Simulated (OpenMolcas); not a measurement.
**CH3FSn (SMILES [CH3][Sn][F]): MCPF/ANO-RCC-VDZP (DKH2, electric field -0.005 a.u., field axis x)**

Aim: the energy difference between two shapes of CH3FSn at MCPF/ANO-RCC-VDZP (DKH2, electric field -0.005 a.u., field axis x), from 2 runs. 

The results are computed with OpenMolcas 26.06.

8 further runs of the same task are left out: 1 that didn't finish, 7 set aside as unsound or not needed.

### 1 The structure to begin with

The species is CH3FSn (6 atoms), meant as a singlet with charge 0. As SMILES, `[CH3][Sn][F]`. The shape is that of a PBE0-D4/def2-TZVP optimisation.

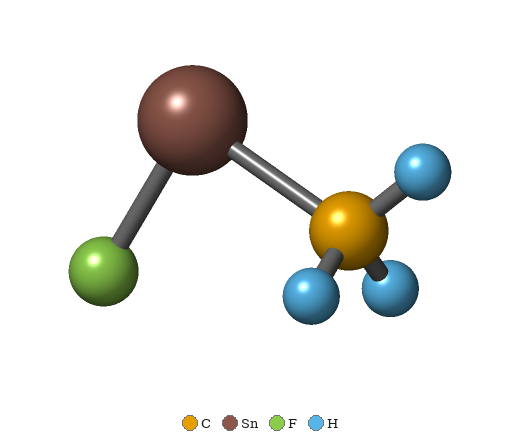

The structure, seen from a chosen angle (carbon amber, tin brown, fluorine green, hydrogen blue).

### 2 A single-point energy at MCPF/ANO-RCC-VDZP (DKH2, electric field -0.005 a.u., field axis x)

struct.xyz

```xyz
6

C     -0.389800     0.421200    -0.282900
Sn     0.257100    -0.620500     1.513600
F      1.621600    -1.634100     0.554100
H     -0.684900    -0.317800    -1.033900
H      0.458100     0.979400    -0.691900
H     -1.220000     1.107700    -0.105200
```

run.inp

```
* CH3FSn MCPF
>>> EXPORT MOLCAS_PRINT=2

&gateway
  coord = struct.xyz
  basis = ANO-RCC-VDZP
  group = NoSym

&seward

&ffpt
  dipole
  X 0.005

&scf
  prorbitals = 1 2

&motra
  frozen = 20

&guga
  electrons = 28
  spin = 1
  inactive = 14
  active = 0
  ciall = 1

&cpf
  mcpf
```

On the command line:

```console
$ export MOLCAS_MEM=1860
$ pymolcas run.inp > run.log
```

What it wrote:

```text
--- Start Module: gateway ---
[...]
--- Stop Module: gateway /rc=_RC_ALL_IS_WELL_ ---
[...]
      Basis functions           86
[...]
       Convergence after  13 Iterations
[...]
::    Total SCF energy                              -6311.6953025761
[...]
      Total spin, S                                     0.0000000000
[...]
      *** WARNING: Default frozen orbitals is overwritten by user input.
      *** Default values:  20
[...]
--- Start Module: guga ---
[...]
--- Stop Module: guga /rc=_RC_ALL_IS_WELL_ ---
--- Start Module: cpf ---
[...]
      Active orbitals                            0       0
[...]
      Spin quantum number                      0.0
[...]
     FINAL MCPF ENERGY        -6312.43976162
     FINAL CORRELATION ENERGY   -0.74445905  REFERENCE ENERGY   -6311.69530258
[...]
      Total electronic charge=   68.000000
      Total            charge=    0.000000
[...]
      Dipole Moment (debye):
      Origin of the operator (angstrom)=    0.3606   -0.6406    1.2134
                   X= -2.7996E+00               Y=  1.7753E+00               Z=  1.3783E+00           Total=  3.5901E+00
      Quadrupole Moment (debye*angstrom):
[...]
--- Stop Module: cpf /rc=_RC_ALL_IS_WELL_ ---
[...]
```

Wall time 37 s (1 thread of Arm Neoverse V2, shared host); peak memory 0.52 GiB.

### 3 The distorted shape, same level

struct.xyz

```xyz
6

C     -0.281737     0.414641    -0.333176
Sn     0.119057    -0.732827     1.506280
F      1.399550    -1.770779     0.568852
H     -0.612639    -0.334973    -1.229402
H      0.316304     1.188423    -0.731763
H     -1.210966     1.346738    -0.047188
```

run.inp

```
&GATEWAY
Coord=struct.xyz
Basis=ANO-RCC-VDZP
Group=NoSym
&SEWARD
&FFPT
Dipole
X 0.005
&SCF
PrOrbitals=1 2
&MOTRA
Frozen=20
&GUGA
Electrons=28
Spin=1
Inactive=14
Active=0
CIAll=1
&CPF
MCPF
```

On the command line:

```console
$ export MOLCAS_MEM=1860
$ pymolcas run.inp > run.log
```

What it wrote:

```text
--- Start Module: gateway ---
[...]
--- Stop Module: gateway /rc=_RC_ALL_IS_WELL_ ---
[...]
      Basis functions           86
[...]
       Convergence after  12 Iterations
[...]
::    Total SCF energy                              -6311.6441365048
[...]
      Total spin, S                                     0.0000000000
[...]
      *** WARNING: Default frozen orbitals is overwritten by user input.
      *** Default values:  20
[...]
--- Start Module: guga ---
[...]
--- Stop Module: guga /rc=_RC_ALL_IS_WELL_ ---
--- Start Module: cpf ---
[...]
      Active orbitals                            0       0
[...]
      Spin quantum number                      0.0
[...]
     FINAL MCPF ENERGY        -6312.39490257
     FINAL CORRELATION ENERGY   -0.75076606  REFERENCE ENERGY   -6311.64413650
[...]
      Total electronic charge=   68.000000
      Total            charge=    0.000000
[...]
      Dipole Moment (debye):
      Origin of the operator (angstrom)=    0.2337   -0.7427    1.2044
                   X= -2.2424E+00               Y=  1.4993E+00               Z=  1.6814E+00           Total=  3.1786E+00
      Quadrupole Moment (debye*angstrom):
[...]
--- Stop Module: cpf /rc=_RC_ALL_IS_WELL_ ---
[...]
```

Wall time 36 s (1 thread of Arm Neoverse V2, shared host); peak memory 0.52 GiB.

### 4 Results

At MCPF/ANO-RCC-VDZP (DKH2, electric field -0.005 a.u., field axis x), 20 core orbitals frozen:

| quantity | value |
| --- | --- |
| first shape: total energy | -6312.43976 Eh |
| first shape: dipole moment (mean-field density) | 3.90 D |
| first shape: HOMO–LUMO gap (Hartree–Fock orbitals) | 9.14 eV |
| first shape: correlation energy (20 core orbitals frozen) | -744.5 mEh |
| distorted shape: total energy | -6312.39490 Eh |
| distorted shape: dipole moment (mean-field density) | 3.34 D |
| distorted shape: HOMO–LUMO gap (Hartree–Fock orbitals) | 9.36 eV |
| distorted shape: correlation energy (20 core orbitals frozen) | -750.8 mEh |
| energy change with the atoms displaced | 1.221 eV |

With the atoms displaced the energy rises by 1.22 eV (28 kcal/mol). The first shape isn't relaxed at this level, so the change isn't measured from a minimum. Mulliken charges (distorted shape) of the mean-field density run from -0.71 on F3 to +1.09 on Sn2; they depend strongly on the basis.
